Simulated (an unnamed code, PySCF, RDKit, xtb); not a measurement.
# [CH6AlSi2]+: a search for the lowest isomer, part 3 of 3

Only the formula [CH6AlSi2]+ is given (charge +1). Aim: find the structure of lowest free energy at 298.15 K, then its properties.

xtb, the unnamed code and PySCF; isolated molecules.

### Step 14. Density, orbitals and dipole (PBE0/def2-TZVPD)

File input.yaml:

```yaml
crystal:
  periodic: [false, false, false]
  atoms:
    - {symbol: C, position_ang: [-2.035216, -0.266132, -0.692334]}
    - {symbol: Al, position_ang: [-0.893755, 1.212350, -1.208248]}
    - {symbol: Si, position_ang: [0.617061, 2.797833, -2.115531]}
    - {symbol: Si, position_ang: [1.330147, 2.999188, 0.001593]}
    - {symbol: H, position_ang: [-1.453205, -1.029310, -0.159953]}
    - {symbol: H, position_ang: [-2.843264, 0.072370, -0.033218]}
    - {symbol: H, position_ang: [-2.480160, -0.731690, -1.580243]}
    - {symbol: H, position_ang: [-0.199978, 4.036908, -2.320947]}
    - {symbol: H, position_ang: [1.648378, 4.258938, 0.714443]}
    - {symbol: H, position_ang: [1.912199, 1.820720, 0.693755]}
basis:
  gaussian:
    orbitals: def2-TZVPD
total_charge: 1
hamiltonian:
  xc: {name: PBE0}
output: {forces: true, orbitals: {seedname: orbitals}}
```

Launch:

```console
$ dft run input.yaml --threads 1 --pin off --max-ram 2610MiB --events-out events.jsonl --progress --plain --runs-dir runs
```

Log (excerpt; [...] marks lines left out):

```text
Warning: RAYON_NUM_THREADS=1 ignored (pool sized by the plan → 1); use --threads N
Functional definition: PBE0
  name "PBE0"
[...]
1366 factors; their error is unknown
[...]
mean field -23468.63839773 eV, -862.4565535020 hartree, gradient 2.5e-5 eV, S^2 0.000000; 0 other end points of the search recorded, 0 dependent functions left out
[...]
reference -23468.63843723 eV, -862.4565549538 hartree; 26, 26 occupied and 194, 194 virtual orbitals, 1366 factors
[...]
Atom 5 at    -2.843264     0.072370    -0.033218 Å, force     0.084988    -0.006760    -0.061480 eV/Å
Atom 6 at    -2.480160    -0.731690    -1.580243 Å, force     0.055254     0.065301     0.061486 eV/Å
Atom 7 at    -0.199978     4.036908    -2.320947 Å, force    -0.006456    -0.015022     0.030915 eV/Å
Atom 8 at     1.648378     4.258938     0.714443 Å, force    -0.032264    -0.005673     0.002303 eV/Å
Atom 9 at     1.912199     1.820720     0.693755 Å, force    -0.034037    -0.009217    -0.002921 eV/Å
Dipole moment:    -0.206244    -0.171519     0.115193 e Å
```

Run time: 15 s. Hardware: 1 thread of Intel Xeon at 2.70GHz, shared host; peak memory 0.59 GiB.

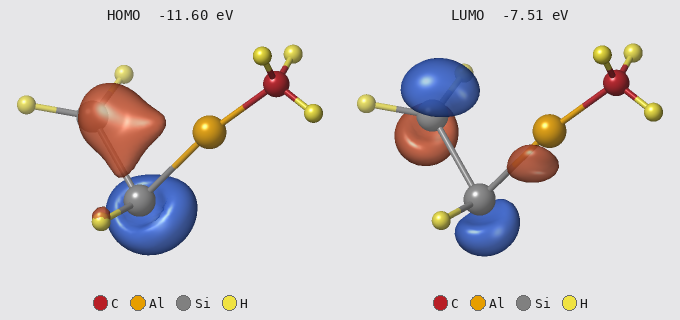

Frontier orbitals of this run, surfaces at ±0.2 Å^-3/2.

### Step 15. Frequencies after a tight-binding relaxation (GFN2-xTB)

File start.xyz:

```xyz
10
c914a
C     -2.035216    -0.266132    -0.692334
Al    -0.893755     1.212350    -1.208248
Si     0.617061     2.797833    -2.115531
Si     1.330147     2.999188     0.001593
H     -1.453205    -1.029310    -0.159953
H     -2.843264     0.072370    -0.033218
H     -2.480160    -0.731690    -1.580243
H     -0.199978     4.036908    -2.320947
H      1.648378     4.258938     0.714443
H      1.912199     1.820720     0.693755
```

Launch:

```console
$ xtb start.xyz --gfn 2 --ohess tight --chrg 1
```

Log (excerpt; [...] marks lines left out):

```text
[...]
         ::                     SUMMARY                     ::
         :::::::::::::::::::::::::::::::::::::::::::::::::::::
         :: total energy              -9.262731689458 Eh    ::
         :: gradient norm              0.000447288068 Eh/a0 ::
         :: HOMO-LUMO gap              1.888143080049 eV    ::
         ::.................................................::
         :: SCC energy                -9.352825249690 Eh    ::
         :: -> isotropic ES            0.092700288892 Eh    ::
         :: -> anisotropic ES         -0.022338455226 Eh    ::
         :: -> anisotropic XC         -0.026238438179 Eh    ::
         :: -> dispersion             -0.005075370320 Eh    ::
         :: repulsion energy           0.090093560232 Eh    ::
         :: add. restraining           0.000000000000 Eh    ::
         :: total charge               1.000000000000 e     ::
         :::::::::::::::::::::::::::::::::::::::::::::::::::::
[...]
          | TOTAL ENERGY               -9.262731689459 Eh   |
          | TOTAL ENTHALPY             -9.197834581122 Eh   |
          | TOTAL FREE ENERGY          -9.240392277624 Eh   |
          | GRADIENT NORM               0.000447345136 Eh/α |
[...]
```

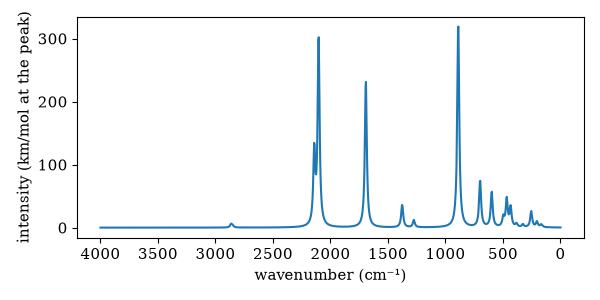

Harmonic infrared spectrum, unscaled, lines broadened by 10 cm⁻¹.

### Step 16. Electronic excitations (TD-B3LYP/def2-SVPD)

An in-house driver calls PySCF's response routines at TD-B3LYP/def2-SVPD; it has no typed input.

Log:

```text
coarse grid: 9680 points
cycle   1  E = -862.4320717068  dE =  2.445e-01  |g| = 4.157e-01  |ddm| = 3.469e+00
cycle   2  E = -862.3806284166  dE =  5.144e-02  |g| = 5.654e-01  |ddm| = 1.804e+00
cycle   3  E = -862.4888032955  dE = -1.082e-01  |g| = 5.240e-02  |ddm| = 9.883e-01
cycle   4  E = -862.4893839797  dE = -5.807e-04  |g| = 3.738e-02  |ddm| = 2.137e-01
cycle   5  E = -862.4900963675  dE = -7.124e-04  |g| = 8.394e-03  |ddm| = 9.115e-02
cycle   6  E = -862.4901202581  dE = -2.389e-05  |g| = 3.181e-03  |ddm| = 2.384e-02
cycle   7  E = -862.4901250124  dE = -4.754e-06  |g| = 7.200e-04  |ddm| = 9.026e-03
final grid: 79184 points
cycle   8  E = -862.6044915395  dE = -7.900e-06  |g| = 3.054e-03  |ddm| = 3.565e-02
cycle   9  E = -862.6044890317  dE =  2.508e-06  |g| = 4.087e-03  |ddm| = 1.114e-02
cycle  10  E = -862.6044943815  dE = -5.350e-06  |g| = 3.574e-04  |ddm| = 6.595e-03
cycle  11  E = -862.6044944355  dE = -5.403e-08  |g| = 1.390e-04  |ddm| = 9.521e-04
cycle  12  E = -862.6044944448  dE = -9.267e-09  |g| = 4.182e-05  |ddm| = 3.621e-04
cycle  13  E = -862.6044944456  dE = -7.524e-10  |g| = 9.439e-06  |ddm| = 1.066e-04
converged SCF energy = -862.6044944456

Static polarisability (au): isotropic 105.023, principal 74.246 105.650 135.174

Singlet excitations
state   eV       nm        f      main configurations
  1   3.2142    385.7   0.02630   H->L 0.74, H->L+1 0.16, H-1->L 0.09
  2   3.6940    335.6   0.00940   H-1->L 0.80, H->L+2 0.08
  3   4.1737    297.1   0.07149   H->L+1 0.69, H->L 0.17
  4   4.5759    271.0   0.03775   H-1->L+1 0.60, H->L+2 0.27
  5   4.6065    269.2   0.08394   H->L+2 0.45, H-1->L+1 0.27, H-2->L 0.12
  6   4.8426    256.0   0.00695   H-2->L 0.82, H-1->L+1 0.09
  7   5.0758    244.3   0.07615   H->L+3 0.78
  8   5.1494    240.8   0.05820   H-1->L+2 0.76

Triplet excitations (Tamm-Dancoff, eV): 1.9851 3.1188 3.4406
```

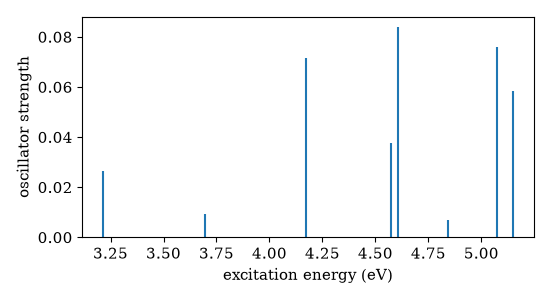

Vertical excitations as sticks.

The roots found:

| excited state | energy (eV) | strength |
| --- | --- | --- |
| 1 | 3.214 | 0.0263 |
| 2 | 3.694 | 0.0094 |
| 3 | 4.174 | 0.0715 |
| 4 | 4.576 | 0.0377 |
| 5 | 4.606 | 0.0839 |
| 6 | 4.843 | 0.0069 |
| 7 | 5.076 | 0.0761 |
| 8 | 5.149 | 0.0582 |

### Step 17. NMR shieldings (GIAO PBE0/pcSseg-1)

An in-house driver calls PySCF's response routines at GIAO PBE0/pcSseg-1; it has no typed input.

Log:

```text
coarse grid: 9680 points
cycle   1  E = -862.3047453764  dE =  2.605e-01  |g| = 3.884e-01  |ddm| = 2.844e+00
cycle   2  E = -862.2811299854  dE =  2.362e-02  |g| = 4.789e-01  |ddm| = 1.103e+00
cycle   3  E = -862.3529357691  dE = -7.181e-02  |g| = 4.791e-02  |ddm| = 5.928e-01
cycle   4  E = -862.3534804775  dE = -5.447e-04  |g| = 2.842e-02  |ddm| = 1.320e-01
cycle   5  E = -862.3538231696  dE = -3.427e-04  |g| = 9.336e-03  |ddm| = 6.167e-02
cycle   6  E = -862.3538543224  dE = -3.115e-05  |g| = 2.261e-03  |ddm| = 1.724e-02
cycle   7  E = -862.3538562428  dE = -1.920e-06  |g| = 6.878e-04  |ddm| = 5.188e-03
final grid: 79184 points
cycle   8  E = -862.3749759621  dE = -8.493e-06  |g| = 4.689e-03  |ddm| = 1.144e-02
cycle   9  E = -862.3749727634  dE =  3.199e-06  |g| = 5.617e-03  |ddm| = 9.329e-03
cycle  10  E = -862.3749813697  dE = -8.606e-06  |g| = 4.765e-04  |ddm| = 5.521e-03
cycle  11  E = -862.3749814314  dE = -6.170e-08  |g| = 1.714e-04  |ddm| = 8.996e-04
cycle  12  E = -862.3749814441  dE = -1.270e-08  |g| = 4.599e-05  |ddm| = 3.584e-04
cycle  13  E = -862.3749814449  dE = -8.033e-10  |g| = 1.461e-05  |ddm| = 1.034e-04
converged SCF energy = -862.3749814449

GIAO shielding tensors (ppm)
atom      isotropic    diamagn.    paramagn.     s11        s22        s33       span
  0 C      173.112     254.724     -81.612    154.433    160.853    204.051     49.618
  1 Al     179.048     796.482    -617.434    -70.753    -37.693    645.589    716.342
  2 Si     355.148     879.981    -524.832    161.471    357.639    546.336    384.865
  3 Si       7.590     880.849    -873.259   -579.363    170.532    431.601   1010.964
  4 H       29.924      31.599      -1.674     26.227     27.081     36.465     10.238
  5 H       29.904      28.222       1.682     26.004     27.128     36.579     10.575
  6 H       29.841      27.283       2.558     25.910     26.815     36.798     10.887
  7 H       25.838      27.654      -1.816     23.294     23.640     30.579      7.285
  8 H       22.572      27.266      -4.694     17.213     22.639     27.865     10.652
  9 H       23.210      30.605      -7.394     18.503     23.747     27.381      8.879
```

Isotropic shieldings, averaged over atoms that the bond graph makes equivalent (absolute, not shifts):

```csv
atoms,shielding (ppm)
C1,173.1
Al2,179.0
Si3,355.1
Si4,7.6
"H5, H6, H7",29.89
H8,25.84
"H9, H10",22.89
```

### Step 18. One electron fewer at the same geometry (PBE0/def2-TZVPD)

Edit input.yaml of step 14 so:

```diff
@@ -16,5 +16,7 @@
     orbitals: def2-TZVPD
-total_charge: 1
+total_charge: 2
+magnetization:
+  spin_polarized: true
+  initial_magnetization: 1
 hamiltonian:
-  xc: {name: PBE0}
-output: {forces: true, orbitals: {seedname: orbitals}}
+  xc: pbe0
```

Launch:

```console
$ dft run input.yaml --threads 1 --pin off --max-ram 2610MiB --events-out events.jsonl --progress --plain --runs-dir runs
```

Log (excerpt; [...] marks lines left out):

```text
Warning: RAYON_NUM_THREADS=1 ignored (pool sized by the plan → 1); use --threads N
[... 2 set-up lines as earlier in the session ...]
[...]
1366 factors; their error is unknown
[...]
mean field -23455.27827575 eV, -861.9655780750 hartree, gradient 2.0e-5 eV, S^2 0.760241; 2 other end points of the search recorded, 0 dependent functions left out
reference -23455.27831256 eV, -861.9655794277 hartree; 26, 25 occupied and 194, 195 virtual orbitals, 1366 factors
Total energy: -23455.27831256 eV, -861.9655794277 hartree
```

Run time: 26 s. Hardware: 1 thread of Intel Xeon at 2.70GHz, shared host; peak memory 0.7 GiB.

Difference from the parent: 13.36 eV.

### Step 19. One electron more at the same geometry (PBE0/def2-TZVPD)

Edit input.yaml of step 18 so:

```diff
@@ -16,3 +16,2 @@
     orbitals: def2-TZVPD
-total_charge: 2
 magnetization:
@@ -21,2 +20,4 @@
 hamiltonian:
-  xc: pbe0
+  xc: {name: PBE0}
+scf:
+  lower_state_search: off
```

Launch:

```console
$ dft run input.yaml --threads 1 --pin off --max-ram 2610MiB --events-out events.jsonl --progress --plain --runs-dir runs
```

Log (excerpt; [...] marks lines left out):

```text
Warning: RAYON_NUM_THREADS=1 ignored (pool sized by the plan → 1); use --threads N
[... 2 set-up lines as earlier in the session ...]
[...]
1366 factors; their error is unknown
[...]
mean field -23474.54492209 eV, -862.6736142686 hartree, gradient 2.3e-6 eV, S^2 0.766602; 0 other end points of the search recorded, 0 dependent functions left out
reference -23474.54496843 eV, -862.6736159718 hartree; 27, 26 occupied and 193, 194 virtual orbitals, 1366 factors
Total energy: -23474.54496843 eV, -862.6736159718 hartree
Checks for a lower state left out: stability, starts, cluster_reference, orbital_swaps, neighbouring_geometries, increment
```

It took 15 s on 1 thread of Intel Xeon at 2.70GHz, shared host; peak memory 0.62 GiB.

Parent less the species with the added electron: 5.91 eV.

### Step 20. The triplet at the same geometry (PBE0/def2-TZVPD)

Edit input.yaml of step 19 so:

```diff
@@ -1 +1,3 @@
+basis:
+  gaussian: {orbitals: def2-TZVPD}
 crystal:
@@ -13,11 +15,4 @@
     - {symbol: H, position_ang: [1.912199, 1.820720, 0.693755]}
-basis:
-  gaussian:
-    orbitals: def2-TZVPD
-magnetization:
-  spin_polarized: true
-  initial_magnetization: 1
-hamiltonian:
-  xc: {name: PBE0}
-scf:
-  lower_state_search: off
+hamiltonian: {xc: pbe0}
+total_charge: 1
+magnetization: {spin_polarized: true, initial_magnetization: 2}
```

Launch:

```console
$ dft run input.yaml --threads 1 --pin off --max-ram 2610MiB --events-out events.jsonl --progress --plain --runs-dir runs
```

Log (excerpt; [...] marks lines left out):

```text
Warning: RAYON_NUM_THREADS=1 ignored (pool sized by the plan → 1); use --threads N
[... 2 set-up lines as earlier in the session ...]
[...]
1366 factors; their error is unknown
[...]
mean field -23466.78904018 eV, -862.3885908658 hartree, gradient 4.5e-5 eV, S^2 2.010464; 2 other end points of the search recorded, 0 dependent functions left out
reference -23466.78908088 eV, -862.3885923616 hartree; 27, 25 occupied and 193, 195 virtual orbitals, 1366 factors
Total energy: -23466.78908088 eV, -862.3885923616 hartree
```

It took 25 s on 1 thread of Intel Xeon at 2.70GHz, shared host; peak memory 0.71 GiB.

It lies 1.85 eV above the singlet.

### Step 21. Results

The summary covers parts 1 to 3.

| quantity | value |
| --- | --- |
| lowest structure found | [CH3][Al+][SiH]=[SiH2], singlet, C1 |
| next finalist | [CH2]1[AlH][SiH2][SiH]1 ‡, singlet, 2.1 kcal/mol higher in G |
| share at equilibrium, among the finalists | 94.5 % |
| funnel | 104 starts, 80 minima at GFN2-xTB, 20 screening runs, 5 rescued, 6 relaxed, 4 ranked |
| harmonic wavenumbers, lowest and highest (B3LYP/6-31G*) | 24 and 3133 cm⁻¹ |
| rotational constants, same geometry | 0.2022, 0.05513, 0.04456 cm⁻¹ |
| HOMO energy (PBE0/def2-TZVPD) | -11.60 eV |
| LUMO energy (PBE0/def2-TZVPD) | -7.51 eV |
| HOMO–LUMO gap (PBE0/def2-TZVPD) | 4.09 eV |
| lowest excitation (TD-B3LYP/def2-SVPD) | 3.21 eV (f = 0.026) |
| strongest of the states computed, same level | 4.61 eV (f = 0.084) |
| lowest triplet excitation, same level, Tamm-Dancoff | 1.99 eV |
| vertical ionisation energy | 13.36 eV |
| vertical recombination energy (electron added) | 5.91 eV |
| vertical triplet less singlet | +1.85 eV |

In words: The lowest structure found is `[CH3][Al+][SiH]=[SiH2]`. The margin, 2.1 kcal/mol, is modest. B3LYP/6-31G* and MP2/def2-SVP already put its bonding pattern lowest among the structures in one piece; HF/def2-SVP favours the singlet [CH2]1[AlH][SiH2][SiH]1 ‡. 25 minima inside the window were never screened. Lowest found is not proven lowest: the search is finite, and each finalist counts with one conformer. Patterns outside the rules of the enumeration were met only by chance.

‡ marks the bonded skeleton alone, with all bonds drawn single: no Lewis structure was assigned that passes a check against the bond lengths.
